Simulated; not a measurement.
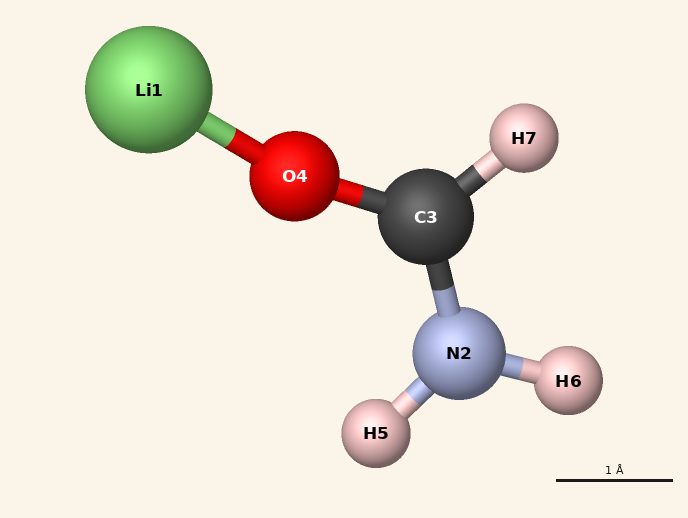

Simulated data, not a measurement (program: the program).

Charge +1, singlet. Geometry: a pair of rigid molecules at a changed separation.

Estimate the angles C3–N2–H5, C3–N2–H6, H5–N2–H6, N2–C3–O4, N2–C3–H7, O4–C3–H7, Li1–O4–C3.

```
    angle  degrees
 C3–N2–H5    120.7
 C3–N2–H6    120.7
 H5–N2–H6    118.5
 N2–C3–O4    123.9
 N2–C3–H7    115.1
 O4–C3–H7    121.0
Li1–O4–C3    166.6
```

Time and hardware: the PBE-D4/def2-TZVPPD run behind this (7 atoms in its input) took 2 s of wall time on 2 threads of Arm Neoverse V1. The host was shared, so the time is rough. The program was a development build.
